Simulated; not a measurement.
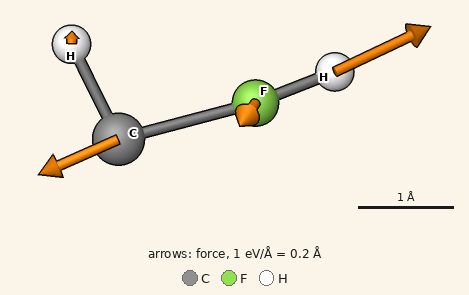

Starting geometry of CH2F (charge −1) with the computed forces as orange arrows. A ball-and-stick model, seen face on.

The calculation used RKS PBE-D4/def2-SVPD. Settings: force threshold 0.03 eV/Å; at most 250 steps.

What follows when this structure is relaxed?

It isn't relaxed: the largest force vector, on an H atom, is 5.88 eV/Å. The final displacements follow the starting forces only in part (cosine between the two patterns 0.85). Over 38 geometry steps the energy falls by 71.3 kcal/mol. Largest force component: 4.5 eV/Å at the start, 0.025 eV/Å at the end. The atom that moves furthest after the best rigid fit is an H atom (5.95 Å). By element the largest moves are H 5.95 Å, F 2.39 Å, C 2.10 Å. Among the contacts that change: F–H 0.910 → 9.211 Å, C–F 1.492 → 1.388 Å, C–H 1.116 → 1.145 Å. Bonds break: F–H (0.91 → 9.21 Å).

Time and hardware: the run behind this (4 atoms in its input) took 38 s of wall time on 2 threads of Arm Neoverse N1. Launch command: `dft run in.yaml --threads 2 --pin off --events-out ev --progress --plain --max-ram 4352MiB`. The host was shared with other jobs. The program was a development build.
